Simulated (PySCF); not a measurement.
## BH₂F: single-point calculation

System: BH₂F, SMILES BF.
Method: wB97M-V/def2-TZVPP, RKS (PySCF 2.14.0).

The geometry was optimised with PBE0-D4/def2-TZVP.

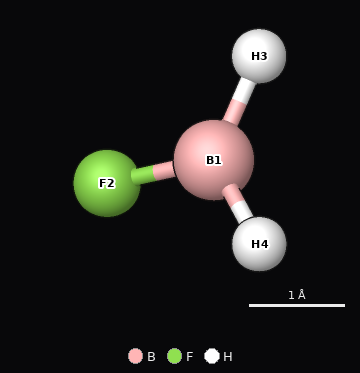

The input geometry (ball-and-stick view, seen at a tilt; atoms are numbered from 1 in the order of the input). Bond lengths as drawn: B–F 1.32 Å and B–H 1.20 Å.

## The input (run.py)
```python
from pyscf import gto, dft

molecule = gto.M(
    atom='geometry.xyz',
    spin=0,
    max_memory=1860,
    basis='def2-tzvpp',
    verbose=3,
)

mf = dft.RKS(molecule, xc='wb97m-v')
mf.nlcgrids.level = 1
mf.conv_tol = 1e-10
mf.grids.level = 5
mf.kernel()
if not mf.converged:
    mf = mf.newton().run(mf.mo_coeff, mf.mo_occ)

energy = mf.e_tot
print('E(%s) = %.9f' % ('WB97M-V', energy))
```

## File geometry.xyz
```
4
BFH2
B     -0.016988     0.008654    -0.029195
F      1.070959    -0.307801     0.641473
H     -1.009448    -0.626804     0.183420
H      0.051512     0.912816    -0.811380
```

Hardware: 1 thread of Arm Neoverse V2, 24 GiB of memory available, shared host.

Launched with:
```bash
OMP_NUM_THREADS=1 python run.py
```

## What the program printed
```
converged SCF energy = -125.934095251062
E(WB97M-V) = -125.934095251
```

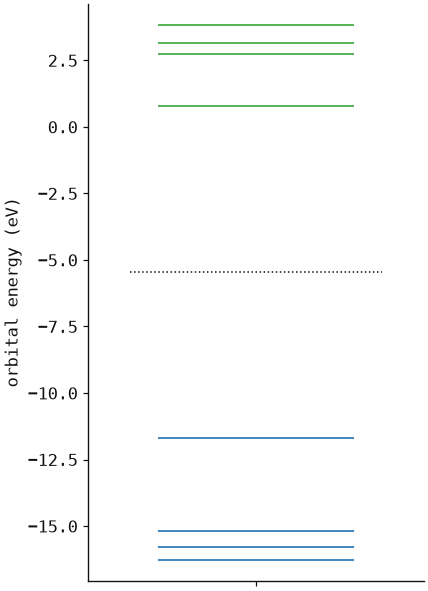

Orbital energies near the frontier; the dotted line parts filled from empty levels, and levels within 0.02 eV of each other stand side by side. Highest filled −11.70 eV, lowest empty 0.78 eV, 12.48 eV apart.

## Results in brief

```tsv
quantity	value
outcome	converged
total energy	−125.934095 hartree
basis functions	90
HOMO	−11.70 eV
LUMO	0.78 eV
dipole moment	0.71 D
wall time	24 s
peak memory	0.49 GiB
```
